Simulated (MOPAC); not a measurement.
# BHBrCl (SMILES ClBBr): MNDOD

What is the vertical ionisation energy of BHBrCl at MNDOD? 

The results are computed with MOPAC 23.2.5.

1 further run of the same task is left out (set aside as unsound or not needed).

### Step 1. Starting point

The species is BHBrCl (4 atoms), meant as a singlet with charge 0. SMILES: `ClBBr`. Geometry: optimised at MNDOD.

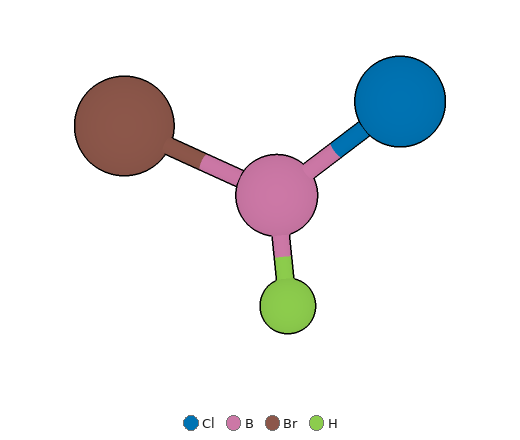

The structure, seen from a chosen angle (chlorine blue, boron pink, bromine brown, hydrogen green).

### Step 2. The harmonic vibrations at MNDOD

mol.mop reads:

```
MNDOD FORCE THERMO(298,398,100) AUX(PRECISION=9) THREADS=1
frequencies of BBrClH

Cl    -1.556704 1    -0.574954 1     0.152167 1
B     -0.010535 1     0.095043 1    -0.096173 1
Br     1.509622 1    -0.649178 1     0.683319 1
H      0.100278 1     1.044600 1    -0.772002 1
```

Run with:

```
mopac mol.mop
```

mol.out:

```text
MOPAC v23.2.5
MNDOD CALCULATION RESULTS
[...]
           Empirical Formula: H Cl B Br  =     4 atoms
      MOLECULAR POINT GROUP   :   Cs
[...]
 DIPOLE           X         Y         Z       TOTAL
 POINT-CHG.    -0.279     0.279     0.000     0.394
 HYBRID        -0.113    -0.648    -0.000     0.657
 SUM           -0.392    -0.369    -0.000     0.538
          GRADIENT NORM =   0.03455
[...]
          ZERO POINT ENERGY       9.839 KCAL/MOL
[...]
 FREQUENCY           259.70         B 2 -- Br3         +32.9% (159.5%)     19.7%
[...]
 FREQUENCY           722.63         B 2 -- Br3         +41.3% (125.0%)     73.6%
[...]
 FREQUENCY           803.19         B 2 -- H 4         +80.7% ( 98.7%)      0.0%
[...]
 FREQUENCY          1030.16         Cl1 -- B 2         +37.0% ( 85.0%)     99.1%
[...]
 FREQUENCY          1170.88         B 2 -- H 4         +62.9% ( 98.3%)      0.0%
[...]
 FREQUENCY          2896.80         B 2 -- H 4         +98.0% (100.0%)    100.0%
[...]
   TEMP. (K)   PARTITION FUNCTION   H.O.F.    ENTHALPY  HEAT CAPACITY ENTROPY
                                   KCAL/MOL   CAL/MOLE    CAL/K/MOL  CAL/K/MOL
 298.00  VIB.     0.1490D+01                   442.5346     3.7468     2.2769
         ROT.     0.6331D+05                   888.3052     2.9809    24.9517
         INT.     0.9431D+05                  1330.8398     6.7277    27.2286
         TRA.     0.1387D+28                  1480.5087     4.9681    40.4323
         TOT.                      -48.647    2811.3485    11.6958    67.6609
 298.00  VIB.     0.1490D+01                   442.5346     3.7468     2.2769
         ROT.     0.6331D+05                   888.3052     2.9809    24.9517
[...]
           FORCE CONSTANT IN CARTESIAN COORDINATES (Millidynes/A)
    ATOM   CHEMICAL       X               Y               Z
   NUMBER   SYMBOL  FORCE CONSTANT  FORCE CONSTANT  FORCE CONSTANT
      1      Cl        5.464772        0.456300        0.124876
      2       B        6.849381        6.289535        1.374077
      3      Br        1.532172        3.104364        0.104142
      4       H        1.679386        3.645711        0.250679
[...]
 * JOB ENDED NORMALLY *
[...]
```

Run time: 0.12 s. Hardware: 1 thread of Intel Xeon 6975P-C (Granite Rapids), shared host.

### Step 3. The doublet cation: a single-point energy at MNDOD

calc.mop reads:

```
MNDOD CHARGE=1 DISP 1SCF DOUBLET UHF AUX(PRECISION=9) THREADS=1
BBrClH energy

Cl -1.556704 1 -0.574954 1 0.152167 1
B -0.010535 1 0.095043 1 -0.096173 1
Br 1.509622 1 -0.649178 1 0.683319 1
H 0.100278 1 1.044600 1 -0.772002 1
```

Run with:

```
mopac calc.mop
```

calc.out:

```text
MOPAC v23.2.5
MNDOD CALCULATION RESULTS
[...]
           Empirical Formula: H Cl B Br  =     4 atoms
      MOLECULAR POINT GROUP   :   Cs
[...]
     SCF FIELD WAS ACHIEVED
[...]
                              SUM =        186.03519 KCAL/MOL = FINAL HEAT OF FORMATION
          TOTAL ENERGY            =       -589.65469 EV
          ELECTRONIC ENERGY       =      -1195.01406 EV
          CORE-CORE REPULSION     =        605.35937 EV
          COSMO AREA              =        101.76 SQUARE ANGSTROMS
          COSMO VOLUME            =         86.75 CUBIC ANGSTROMS
          IONIZATION POTENTIAL    =         15.968208 EV
          ALPHA SOMO LUMO (EV)    =        -16.027 -6.217
          BETA  SOMO LUMO (EV)    =        -15.968 -9.879
          NO. OF ALPHA ELECTRONS  =          9
          NO. OF BETA  ELECTRONS  =          8
          MOLECULAR WEIGHT        =        127.1749         POINT GROUP:  Cs
[...]
                             CARTESIAN COORDINATES
   1   Cl       -1.556704000    -0.574954000     0.152167000
   2    B       -0.010535000     0.095043000    -0.096173000
   3   Br        1.509622000    -0.649178000     0.683319000
   4    H        0.100278000     1.044600000    -0.772002000
           Empirical Formula: H Cl B Br  =     4 atoms
      MOLECULAR POINT GROUP   :   Cs
[...]
              NET ATOMIC CHARGES AND DIPOLE CONTRIBUTIONS
  ATOM NO.   TYPE          CHARGE      No. of ELECS.   s-Pop       p-Pop       d-Pop
    1         Cl           0.310838        6.6892     1.93086     4.72878     0.02952
    2          B          -0.342540        3.3425     1.30514     2.03741
    3         Br           0.903410        6.0966     1.91925     4.16307     0.01427
    4          H           0.128292        0.8717     0.87171
 DIPOLE           X         Y         Z       TOTAL
 POINT-CHG.     1.835    -0.538     0.678     2.028
 HYBRID        -0.496     0.456    -0.410     0.789
 SUM            1.338    -0.081     0.267     1.367
[...]
                    (S**2)  =    0.754080
[...]
 * JOB ENDED NORMALLY *
[...]
```

Run time: 0.06 s. Hardware: 1 thread of Intel Xeon 6975P-C (Granite Rapids), shared host.

### Step 4. What came out

Level: MNDOD.

```
                                          quantity           value
                   run 2, MNDOD: heat of formation  -48.6 kcal/mol
          run 2, MNDOD: lowest harmonic wavenumber        260 cm⁻¹
         run 2, MNDOD: highest harmonic wavenumber       2897 cm⁻¹
                   run 2, MNDOD: zero-point energy     41.2 kJ/mol
                      doublet cation: total energy    -21.66941 Eh
        doublet cation: HOMO energy (over α and β)       -15.97 eV
        doublet cation: LUMO energy (over α and β)        -9.88 eV
                 doublet cation: heat of formation  186.0 kcal/mol
                              doublet cation: ⟨S²⟩           0.754
vertical ionisation energy (to the doublet cation)       10.177 eV
```

**Reading.** The vertical ionisation energy comes to 10.18 eV (982 kJ/mol). All 6 modes (run 2, MNDOD) are real, so the shape is a minimum at this level.
